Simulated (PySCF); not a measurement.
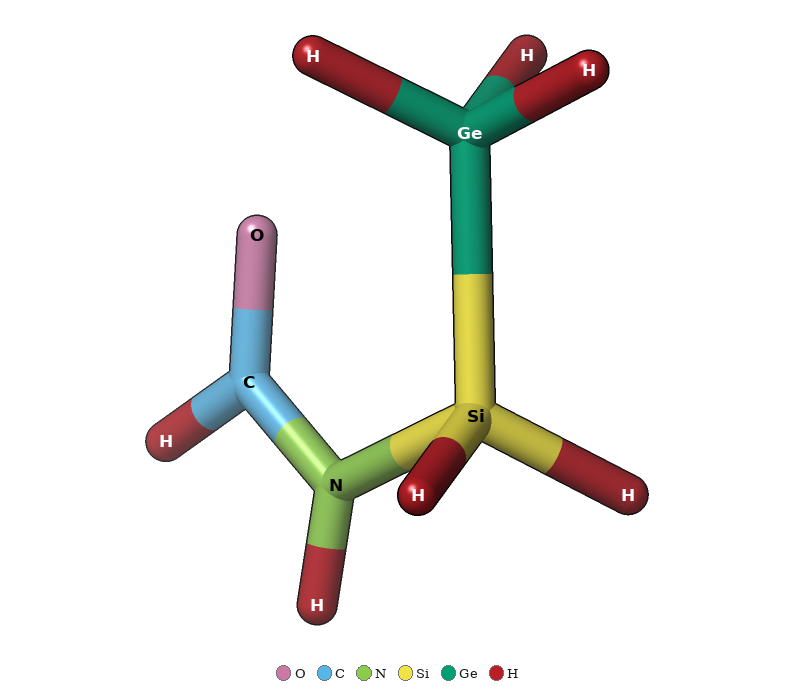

Computed geometry: GFN2-xTB optimisation. No frequency run is at hand to confirm it as a minimum. Properties computed with PBE0/def2-SVPD, gas phase (PySCF 2.14.0). Excitations: vertical, linear response.

Computed properties:

The species is CH7GeNOSi (`O=CN[SiH2][GeH3]`).
- dipole moment: 3.66 D
- HOMO energy (Kohn–Sham orbital): −7.63 eV
- LUMO energy (Kohn–Sham orbital): −0.19 eV
- HOMO–LUMO gap: 7.44 eV
- mean static polarisability: 82.0 bohr³
- lowest vertical singlet excitation: 5.60 eV
- its oscillator strength: 0.002
- brightest of the 8 lowest singlets: 7.14 eV
- its oscillator strength: 0.10

The geometry is semi-empirical. Around Ge, Si such bond lengths and angles can be off by a tenth of an ångström or more and by several degrees, and values that hang on the shape move with them.

Time and hardware: the TDDFT PBE0/def2-SVPD run behind this (12 atoms in its input) took 65 s on one thread of Intel Xeon at 2.5 GHz, with a peak memory of 0.73 GiB. The host was shared, so the time is rough.
